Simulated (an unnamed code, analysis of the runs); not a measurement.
# Conductance against length: SiH2(OSiH2)1 chain with thiolate ends, between Au (111) faces with adatoms, and longer members, part 4 of 4

Aim: the decay constant of the conductance with molecular length.

unnamed code; DFT PBE, plane waves, PAW; relaxation of a junction, electrodes held but for their tips (the session's first sound run).

So far, conductance at 300 K, interpolated from T(E) (G₀): step 4 (Landauer integrals, 56 atoms) 0.00285.

## 8. Relaxation of the scattering region, 64 atoms, molecule siloxane 3, thiolate ends, units 3

This step: DFT PBE, plane waves, PAW; relaxation of a junction, electrodes held but for their tips (unnamed code).

System of this step: SiH2(OSiH2)3 chain with thiolate ends, between Au (111) faces with adatoms. The cell holds 64 atoms: 47 Au, 2 S, 4 Si, 3 O and 8 H. Its edges and angles: a = 8.825 Å, b = 8.825 Å, c = 28.667 Å, α = 90.0°, β = 90.0°, γ = 60.0°. Electrodes: Au (111) 3x3 face with an adatom; the apex atoms were set 14.593 Å apart; the free molecule is S[SiH2]O[SiH2]O[SiH2]O[SiH2]S. Regions: lower lead, 28 atoms (28 Au); bridge, 17 atoms (2 S, 4 Si, 3 O and 8 H); upper lead, 19 atoms (19 Au). The structure is stacked along c, and the current runs across the ab planes.

The bridge and the electrodes' tips relax, while 45 atoms stay at the lead's spacing, so that the ends still repeat as a lead.

input.yaml

```yaml
crystal:
  lattice:
    - [8.8246926292, 0.0, 0.0]
    - [4.4123463146, 7.6424079975, 0.0]
    - [0.0, 0.0, 28.6669294257]
  atoms:
    - { symbol: Au, position: [0.833333333, 0.833333333, 0.0] }
    - { symbol: Au, position: [0.833333333, 0.166666667, 0.0] }
    - { symbol: Au, position: [0.833333333, 0.5, 0.0] }
    - { symbol: Au, position: [0.166666667, 0.833333333, 0.0] }
    - { symbol: Au, position: [0.166666667, 0.166666667, 0.0] }
    - { symbol: Au, position: [0.166666667, 0.5, 0.0] }
    - { symbol: Au, position: [0.5, 0.833333333, 0.0] }
    - { symbol: Au, position: [0.5, 0.166666667, 0.0] }
    - { symbol: Au, position: [0.5, 0.5, 0.0] }
    - { symbol: Au, position: [0.944444444, 0.944444444, 0.083782155] }
    - { symbol: Au, position: [0.944444444, 0.277777778, 0.083782155] }
    - { symbol: Au, position: [0.944444444, 0.611111111, 0.083782155] }
    - { symbol: Au, position: [0.277777778, 0.944444444, 0.083782155] }
    - { symbol: Au, position: [0.277777778, 0.277777778, 0.083782155] }
    - { symbol: Au, position: [0.277777778, 0.611111111, 0.083782155] }
    - { symbol: Au, position: [0.611111111, 0.944444444, 0.083782155] }
    - { symbol: Au, position: [0.611111111, 0.277777778, 0.083782155] }
    - { symbol: Au, position: [0.611111111, 0.611111111, 0.083782155] }
    - { symbol: Au, position: [0.055555556, 0.055555556, 0.16756431] }
    - { symbol: Au, position: [0.055555556, 0.388888889, 0.16756431] }
    - { symbol: Au, position: [0.055555556, 0.722222222, 0.16756431] }
    - { symbol: Au, position: [0.388888889, 0.055555556, 0.16756431] }
    - { symbol: Au, position: [0.388888889, 0.388888889, 0.16756431] }
    - { symbol: Au, position: [0.388888889, 0.722222222, 0.16756431] }
    - { symbol: Au, position: [0.722222222, 0.055555556, 0.16756431] }
    - { symbol: Au, position: [0.722222222, 0.388888889, 0.16756431] }
    - { symbol: Au, position: [0.722222222, 0.722222222, 0.16756431] }
    - { symbol: Au, position: [0.5, 0.5, 0.245481714] }
    - { symbol: S, position: [0.453896464, 0.459456612, 0.323245484] }
    - { symbol: Si, position: [0.683019856, 0.45311017, 0.349837112] }
    - { symbol: O, position: [0.688848231, 0.426970929, 0.40682826] }
    - { symbol: Si, position: [0.820967025, 0.401164445, 0.450538193] }
    - { symbol: O, position: [0.732162105, 0.396389521, 0.500679259] }
    - { symbol: Si, position: [0.787271807, 0.363248187, 0.556255165] }
    - { symbol: O, position: [0.617092682, 0.402959133, 0.588648216] }
    - { symbol: Si, position: [0.572909722, 0.37999539, 0.643114771] }
    - { symbol: S, position: [0.590541102, 0.569584023, 0.685606537] }
    - { symbol: H, position: [0.676192457, 0.619850318, 0.338016363] }
    - { symbol: H, position: [0.839008776, 0.305365016, 0.327897729] }
    - { symbol: H, position: [0.858173788, 0.547232465, 0.450639278] }
    - { symbol: H, position: [0.988150944, 0.23529549, 0.444129438] }
    - { symbol: H, position: [0.855990417, 0.478604121, 0.570601771] }
    - { symbol: H, position: [0.926623646, 0.178900107, 0.56284472] }
    - { symbol: H, position: [0.699656184, 0.202935333, 0.660587592] }
    - { symbol: H, position: [0.392971051, 0.408788211, 0.646844842] }
    - { symbol: Au, position: [0.5, 0.5, 0.754518286] }
    - { symbol: Au, position: [0.277777778, 0.277777778, 0.83243569] }
    - { symbol: Au, position: [0.277777778, 0.611111111, 0.83243569] }
    - { symbol: Au, position: [0.277777778, 0.944444444, 0.83243569] }
    - { symbol: Au, position: [0.611111111, 0.277777778, 0.83243569] }
    - { symbol: Au, position: [0.611111111, 0.611111111, 0.83243569] }
    - { symbol: Au, position: [0.611111111, 0.944444444, 0.83243569] }
    - { symbol: Au, position: [0.944444444, 0.277777778, 0.83243569] }
    - { symbol: Au, position: [0.944444444, 0.611111111, 0.83243569] }
    - { symbol: Au, position: [0.944444444, 0.944444444, 0.83243569] }
    - { symbol: Au, position: [0.388888889, 0.388888889, 0.916217845] }
    - { symbol: Au, position: [0.388888889, 0.722222222, 0.916217845] }
    - { symbol: Au, position: [0.388888889, 0.055555556, 0.916217845] }
    - { symbol: Au, position: [0.722222222, 0.388888889, 0.916217845] }
    - { symbol: Au, position: [0.722222222, 0.722222222, 0.916217845] }
    - { symbol: Au, position: [0.722222222, 0.055555556, 0.916217845] }
    - { symbol: Au, position: [0.055555556, 0.388888889, 0.916217845] }
    - { symbol: Au, position: [0.055555556, 0.722222222, 0.916217845] }
    - { symbol: Au, position: [0.055555556, 0.055555556, 0.916217845] }
kpoints:
  mp_grid: { grid: [2, 2, 1] }
scf:
  occupations: { method: fermi_dirac, width: 0.1 }
hamiltonian:
  xc: pbe
relax:
  constraints:
    - { sites: [0, 1, 2, 3, 4, 5, 6, 7, 8, 9, 10, 11, 12, 13, 14, 15, 16, 17, 18, 19, 20, 21, 22, 23, 24, 25, 26, 46, 47, 48, 49, 50, 51, 52, 53, 54, 55, 56, 57, 58, 59, 60, 61, 62, 63] }
  f_tol: 0.05
  max_steps: 35
```

Command:

```sh
$ dft run input.yaml --threads 16 --pin off --max-ram 61440MiB --backend cuda --events-out ev --progress --plain --runs-dir out
```

Numbers of over 12 decimals in the logs are rounded to 6 here.

Log:

```text
[...]
GPU FFT provider: cuFFT
GPU libraries: cuBLAS 13.8.1, cuFFT 12.4.0, cuSOLVER 12.3.2
[...]
Crystal: 64 atoms, lattice volume = 1933.352 Å³
Basis set: ecut = 420 eV, 37829 PW (Γ), exchange–correlation on 120×120×384 points (8 copies of the dense FFT grid, shifted against one another)
Bands: 569, of which v1, the nominal top of the filled ones, is band 474 counted from 1 (473 counted from 0)
[...]
- { symbol: H, position: [0.805453, 0.497766, 0.574025] }
    - { symbol: H, position: [0.890626, 0.187418, 0.564781] }
    - { symbol: H, position: [0.613666, 0.209509, 0.654630] }
    - { symbol: H, position: [0.318246, 0.433032, 0.630655] }
[...]
- { symbol: Au, position: [0.722222, 0.055556, 0.916217845] }
    - { symbol: Au, position: [0.055556, 0.388889, 0.916217845] }
    - { symbol: Au, position: [0.055556, 0.722222222, 0.916217845] }
    - { symbol: Au, position: [0.055556, 0.055556, 0.916217845] }
[key lines of the parts left out:]
SCF converged after 8 iterations
Free energy (F): -624192.538776 eV
Fermi energy:    6.050008 eV
```

The job ended after 12 s (1 × NVIDIA GB200 with 16 threads of Arm Neoverse V2, shared host; peak memory 1.8 GiB; 39 s of CPU time).

The steps of the relaxation:

```
step  energy less that of the first step (eV)  largest force component (eV/Å)
   1                                   0.0000                          0.3335
   2                                  -0.0891                          0.4594
   3                                  -0.1224                          0.1170
   4                                  -0.1343                          0.1637
   5                                  -0.1397                          0.0800
   6                                  -0.1418                          0.0463
   7                                  -0.1433                          0.0702
   8                                  -0.1443                          0.0470
   9                                  -0.1449                          0.0346
  10                                  -0.1458                          0.0475
```

The atoms that moved most (Å):

```
atom      dx     dy      dz  length
 H44  -0.730  0.050  -0.171   0.751
 H45  -0.552  0.185  -0.464   0.745
Si36  -0.568  0.084  -0.198   0.607
 S37  -0.588  0.059  -0.126   0.604
 H42  -0.361  0.146   0.098   0.402
 O35  -0.367  0.043  -0.128   0.391
 H43  -0.280  0.065   0.056   0.293
Si34  -0.276  0.071   0.013   0.285
```

The largest force component on a free atom ends at 0.048 eV/Å, under the limit of 0.05. The apex atoms end 14.68 Å apart, and their nearest bridge atoms lie at 2.29 Å (Au–S) and 2.29 Å (Au–S).

## 9. Transmission between the leads, 64 atoms, molecule siloxane 3, thiolate ends, units 3

This step: DFT PBE, plane waves, PAW; transmission of a junction between electrodes (unnamed code).

The transmission is computed for this geometry in the same way.

Edit input.yaml of step 8 so:

```diff
@@ -33,21 +33,21 @@
     - { symbol: Au, position: [0.722222222, 0.722222222, 0.16756431] }
-    - { symbol: Au, position: [0.5, 0.5, 0.245481714] }
-    - { symbol: S, position: [0.453896464, 0.459456612, 0.323245484] }
-    - { symbol: Si, position: [0.683019856, 0.45311017, 0.349837112] }
-    - { symbol: O, position: [0.688848231, 0.426970929, 0.40682826] }
-    - { symbol: Si, position: [0.820967025, 0.401164445, 0.450538193] }
-    - { symbol: O, position: [0.732162105, 0.396389521, 0.500679259] }
-    - { symbol: Si, position: [0.787271807, 0.363248187, 0.556255165] }
-    - { symbol: O, position: [0.617092682, 0.402959133, 0.588648216] }
-    - { symbol: Si, position: [0.572909722, 0.37999539, 0.643114771] }
-    - { symbol: S, position: [0.590541102, 0.569584023, 0.685606537] }
-    - { symbol: H, position: [0.676192457, 0.619850318, 0.338016363] }
-    - { symbol: H, position: [0.839008776, 0.305365016, 0.327897729] }
-    - { symbol: H, position: [0.858173788, 0.547232465, 0.450639278] }
-    - { symbol: H, position: [0.988150944, 0.23529549, 0.444129438] }
-    - { symbol: H, position: [0.855990417, 0.478604121, 0.570601771] }
-    - { symbol: H, position: [0.926623646, 0.178900107, 0.56284472] }
-    - { symbol: H, position: [0.699656184, 0.202935333, 0.660587592] }
-    - { symbol: H, position: [0.392971051, 0.408788211, 0.646844842] }
-    - { symbol: Au, position: [0.5, 0.5, 0.754518286] }
+    - { symbol: Au, position: [0.4976003211, 0.5041705769, 0.2441085232] }
+    - { symbol: S, position: [0.4576581201, 0.4825247726, 0.3222906867] }
+    - { symbol: Si, position: [0.6845508791, 0.4785553816, 0.35075447] }
+    - { symbol: O, position: [0.6826182989, 0.4494755803, 0.4076037205] }
+    - { symbol: Si, position: [0.8082901725, 0.4168518132, 0.4532409184] }
+    - { symbol: O, position: [0.7098780284, 0.4040586619, 0.5005302024] }
+    - { symbol: Si, position: [0.7513347629, 0.3725553188, 0.5567196816] }
+    - { symbol: O, position: [0.5727279599, 0.4086103723, 0.5841987216] }
+    - { symbol: Si, position: [0.503094834, 0.3910073909, 0.6362081062] }
+    - { symbol: S, position: [0.5200336028, 0.5773652599, 0.681216815] }
+    - { symbol: H, position: [0.6790825446, 0.6478441396, 0.3416912253] }
+    - { symbol: H, position: [0.8475729806, 0.3313543267, 0.3303029279] }
+    - { symbol: H, position: [0.8396752967, 0.5672999649, 0.458013335] }
+    - { symbol: H, position: [0.975677405, 0.248702192, 0.4468676438] }
+    - { symbol: H, position: [0.8054529077, 0.4977657752, 0.5740251314] }
+    - { symbol: H, position: [0.8906257886, 0.1874180409, 0.5647813268] }
+    - { symbol: H, position: [0.6136655745, 0.2095091035, 0.6546304489] }
+    - { symbol: H, position: [0.3182462601, 0.4330317122, 0.6306551094] }
+    - { symbol: Au, position: [0.4967097148, 0.5009532761, 0.7560725909] }
     - { symbol: Au, position: [0.277777778, 0.277777778, 0.83243569] }
@@ -71,3 +71,3 @@
 kpoints:
-  mp_grid: { grid: [2, 2, 1] }
+  mp_grid: { grid: [4, 4, 1] }
 scf:
@@ -76,6 +76,7 @@
   xc: pbe
-relax:
-  constraints:
-    - { sites: [0, 1, 2, 3, 4, 5, 6, 7, 8, 9, 10, 11, 12, 13, 14, 15, 16, 17, 18, 19, 20, 21, 22, 23, 24, 25, 26, 46, 47, 48, 49, 50, 51, 52, 53, 54, 55, 56, 57, 58, 59, 60, 61, 62, 63] }
-  f_tol: 0.05
-  max_steps: 35
+output:
+  transmission: { leads: [[55, 8]], e_range: [-1.0, 1.0], de: 0.05, kmesh: [4, 4] }
+  dos: { projected: true, e_range: [-5, 4] }
+  write_potential: true
+  write_density: true
+  volumetric_format: npy
```

Log:

```text
[...]
GPU FFT provider: cuFFT
GPU libraries: cuBLAS 13.8.1, cuFFT 12.4.0, cuSOLVER 12.3.2
[...]
Crystal: 64 atoms, lattice volume = 1933.352 Å³
Basis set: ecut = 420 eV, 37829 PW (Γ)
Bands: 569, of which v1, the nominal top of the filled ones, is band 474 counted from 1 (473 counted from 0)
Symmetry: 1 space group operations
[...]
k-points: 10 of 16 (time reversal used)
[...]
k-point 9: bands = [... 470 lower, 5.9017, 5.9529, 6.0875, 6.1563, 6.2060, 6.2174, 6.2321, 6.3184, ... 91 higher]
--- Transmission ---
  basis      : 595 plane waves across, 42 finite elements along
  points     : 10, standing for a mesh of 4 x 4
  on the GPU : 10 of these points
[...]
channels       : 7.437500e0 a spin
[...]
junction   : crystal 0 to crystal 0, 0.50 to 26.77 Å
    transmission   : 1.682440e-6 a spin
[...]
[key lines of the parts left out:]
SCF converged after 11 iterations
Free energy (F): -624194.256427 eV
Fermi energy:    5.968217 eV
```

Elapsed: 67 s, on 1 × NVIDIA GB200 with 16 threads; peak memory 17 GiB.

The transmission at the computed energy nearest the Fermi level is 1.7e-6. This chain holds gauche bonds, so it is not the stretched conformer. The lead's Hamiltonian steps by 37.9 meV, which the program calls too much for a lead.

## 10. The series together

Times are for 1 × NVIDIA GB200 with 16 threads of Arm Neoverse V2, shared host. The runs compared:

```
no.                   molecule  units  transmission at the energy nearest the Fermi level, one spin  step of the lead's Hamiltonian (meV)  conductance at 300 K (G₀)  time  memory (GiB)
  1  siloxane 1, thiolate ends      1                                                      0.002047                                  37.9                   0.002851  61 s            16
  2  siloxane 2, thiolate ends      2                                                       4.05e-5                                  37.6                    4.59e-5  64 s            17
  3  siloxane 3, thiolate ends      3                                                       1.68e-6                                  37.9                    2.77e-6  67 s            17
```

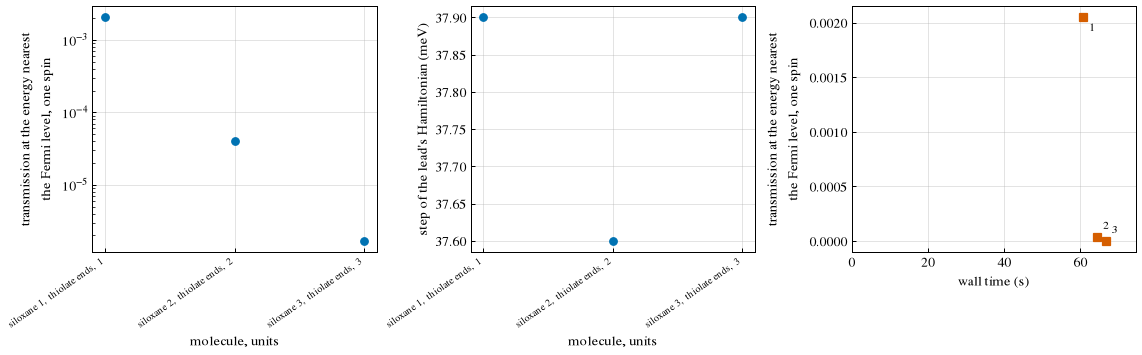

The series as plots; the last panel sets the first result against cost, with the runs numbered as in the table.

The runs together. Transmission against energy, zero at the Fermi level:

```
energy (eV)  siloxane 1, thiolate ends, 1  siloxane 2, thiolate ends, 2  siloxane 3, thiolate ends, 3
     -1.000                        0.0186                        6.4e-4                        3.6e-5
     -0.900                        0.0116                        3.6e-4                        2.3e-5
     -0.750                       0.00655                        2.2e-4                        1.4e-5
     -0.650                       0.00520                        2.2e-4                        1.2e-5
     -0.550                       0.00694                        3.1e-4                        1.7e-5
     -0.400                        0.0797                        6.8e-4                        7.7e-5
     -0.300                        0.0252                        3.1e-4                        1.9e-5
     -0.200                       0.00686                        1.4e-4                        6.2e-6
     -0.100                        0.0176                        1.1e-4                        2.3e-5
     -0.050                       0.00233                        5.4e-5                        2.0e-6
      0.000                       0.00205                        4.0e-5                        1.7e-6
      0.050                       0.00169                        3.4e-5                        1.3e-6
      0.200                       0.00140                        2.4e-5                        8.6e-7
      0.300                       0.00159                        2.2e-5                        8.5e-7
      0.400                        0.0140                        7.7e-5                        8.5e-6
      0.550                        7.0e-4                        1.2e-5                        2.2e-7
      0.650                        6.9e-4                        1.1e-5                        1.8e-7
      0.750                        7.0e-4                        1.1e-5                        1.6e-7
      0.900                        7.4e-4                        1.2e-5                        1.4e-7
      1.000                        7.8e-4                        1.2e-5                        1.3e-7
```

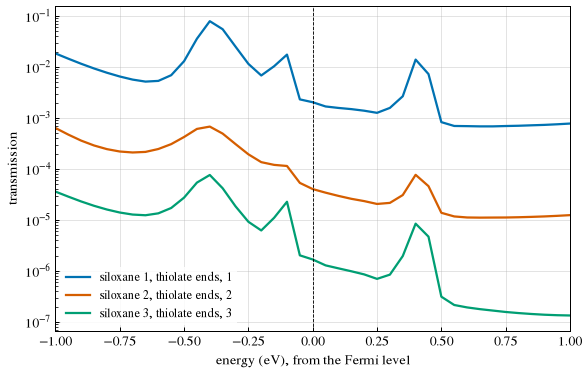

Transmission, plotted against energy.

## 11. Conductance and thermopower from T(E), 64 atoms

This step: Landauer integrals over the computed T(E), interpolated linearly between its energies (analysis of the runs above).

T(E) held rigid; rough near sharp steps of T(E). Table of conductance at 300 K by shift of the leads' level:

```
shift of the leads' level (eV)  conductance at 300 K (G₀)
                        -0.650                     1.3e-5
                        -0.600                     1.5e-5
                        -0.550                     2.1e-5
                        -0.500                     3.3e-5
                        -0.450                     5.0e-5
                        -0.400                     5.7e-5
                        -0.350                     4.3e-5
                        -0.300                     2.4e-5
                        -0.250                     1.3e-5
                        -0.200                     9.8e-6
                        -0.150                     1.2e-5
                        -0.100                     1.3e-5
                        -0.050                     7.2e-6
                         0.000                     2.8e-6
                         0.050                     1.5e-6
                         0.100                     1.2e-6
                         0.150                     1.0e-6
```

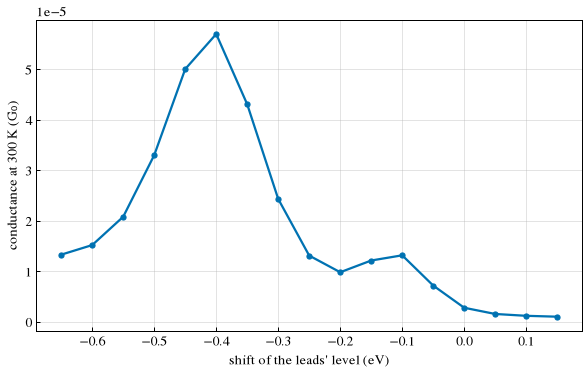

Conductance at 300 K against shift of the leads' level.

The thermopower is 135 μV/K. The Lorenz ratio is 1.41, where the Wiedemann-Franz law gives 1. These values rest on a semilocal level alignment and on the mesh across the current. Moving the level by up to 0.1 eV either way gives 29 to 135 μV/K.

## 12. Outcome

```json
{
 "conductance, SiH2(OSiH2)1 chain with thiolate ends": "0.00285 G₀",
 "thermopower, SiH2(OSiH2)1 chain with thiolate ends": "100 μV/K",
 "conductance, SiH2(OSiH2)2 chain with thiolate ends": "4.6e-5 G₀",
 "thermopower, SiH2(OSiH2)2 chain with thiolate ends": "48.8 μV/K",
 "conductance, SiH2(OSiH2)3 chain with thiolate ends": "2.8e-6 G₀",
 "thermopower, SiH2(OSiH2)3 chain with thiolate ends": "135 μV/K"
}
```

Semilocal functionals put a molecule's frontier levels too near the Fermi level, so conductances off resonance usually come out too high. The energy step of 0.05 eV was too wide for the program's own thermal average, so the values at 300 K come from a linear interpolation of T(E) and are rough where T(E) is steep. The mesh of 4 × 4 points across the current is coarse: where the lead's channel count steps, T(E) can show bumps that belong to the mesh. Transport is coherent and elastic here: the atoms are frozen, so scattering by vibrations plays no part. The SiH2(OSiH2)2 chain with thiolate ends is not all-trans: 1 backbone bond is gauche, so it is another conformer than a stretched chain, and no decay constant is fitted. The SiH2(OSiH2)3 chain with thiolate ends is not all-trans: 1 backbone bond is gauche, so it is another conformer than a stretched chain, and no decay constant is fitted. Spin-orbit coupling is left out, which matters for the bands of heavy atoms. In 3 runs the program finds the step of the lead's Hamiltonian too large, so longer leads may change the transmission. A cell with an odd number of electrons ran without spin; a level of the scatterer near the Fermi level could split if spin were allowed.

[Logs are printed without paths, hosts, clocks, repeated set-up lines and the standing remarks that a program may print on its own settings, such as how far it seeks lower states.]

[Hosts, paths, dates, database ids (printed as entryN), source tags and the programs' standing remarks are cut or masked in the printed files.]
